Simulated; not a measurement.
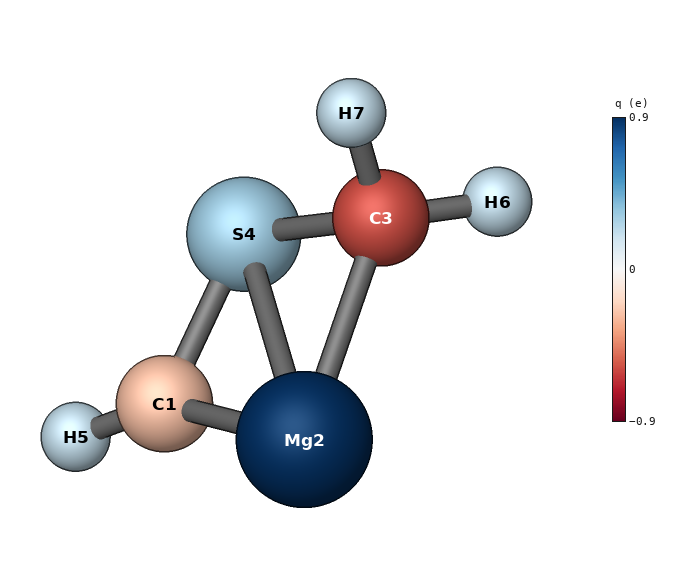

Atoms are coloured by their Mulliken charges. The species has charge +1 and is a spin singlet. The computed structure is the end point of a PBE0-D4/def2-TZVP optimisation. No frequency run is at hand to confirm it as a minimum. Level of theory: RKS PBE0-D4/def2-TZVP.

Question: Which atom carries the highest charge (most positive or least negative)?

Answer: Mg2 (0.89 e).

Question: And the lowest?

Answer: C3 (−0.58 e).

Give the Mulliken charges atom by atom.

```csv
atom,value (e)
C1,−0.27
Mg2,0.89
C3,−0.58
S4,0.32
H5,0.21
H6,0.21
H7,0.21
```

Mulliken values depend strongly on the basis set and can even reverse the polarity of a bond.

Run time: the PBE0-D4/def2-TZVP run behind this (7 atoms in its input) took 38 s (wall time) on 2 threads of Arm Neoverse V1. The host was shared, so the time is rough. The program was a development build.
